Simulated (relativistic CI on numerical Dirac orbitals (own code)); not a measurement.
**Run report: W⁵⁺, relativistic CI calculation**

- system: W⁵⁺.
- method: Dirac-Coulomb-Breit CI, KLI orbitals optimised for each configuration, model QED (radiative potential, 1s self-energy scaled to tabulated hydrogen-like ionisation energies), valence Slater integrals scaled by 0.75, one configuration in a parametric crystal field (relativistic CI on numerical Dirac orbitals, in-house)

### Input file
```
atom W  Z=74  charge=5  electrons=69
nucleus A=184  rms_radius_fm=5.3658
hamiltonian dirac-coulomb  breit=on  qed=on  c_scale=1
orbitals kli  potential=per-configuration
slater_scale 0.75
correlation none
mixing on
configurations
  [Xe] 4f14 5d
end
crystal_field Td 10Dq=-15100
```

The program writes its results to a structured record and prints no log; tables and figures of this report are taken from that record.

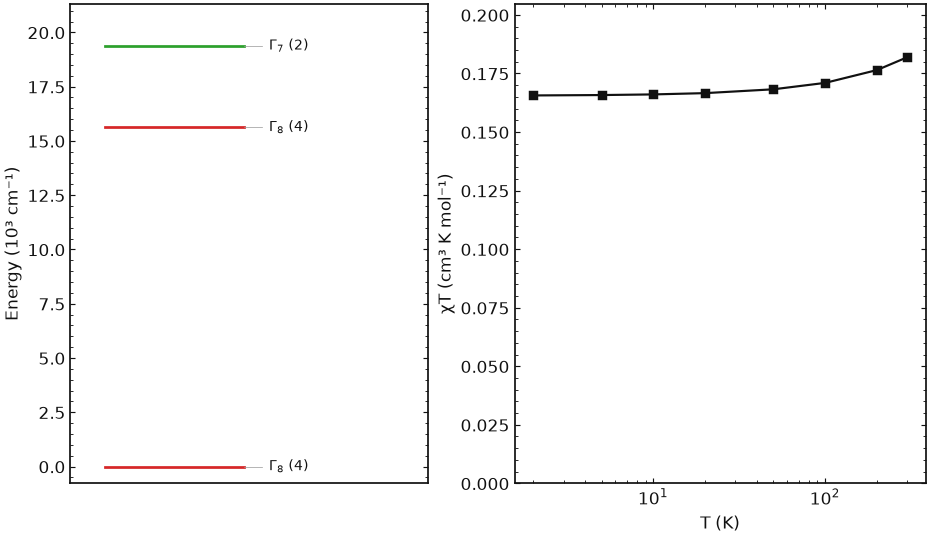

Fig. 1: Crystal-field levels of W⁵⁺ (tungsten, Z = 74) (5d) in a cubic field. Labels give the double-group representation and, in brackets, the degeneracy; the lowest 3 of 3 levels are drawn. One open-shell configuration in a parametric field without covalency; powder susceptibility by Van Vleck's formula. Tetrahedral, |10Dq| = 15,100 cm⁻¹. The ground level is Γ₈, a quartet, with total spin S = 0.50 (from expectation values). The next level lies at 15,600 cm⁻¹ (Γ₈). The field lowers the ground state by 5,300 cm⁻¹ against the free ion. χT is 0.166 cm³ K mol⁻¹ at 2 K, 0.168 at 50 K and 0.182 at 300 K, an effective moment of 1.21 μB at room temperature.

### Key numbers

| quantity | value |
| --- | --- |
| outcome | converged |
| levels computed | 3 |
| hardware | 1 CPU thread, shared host |
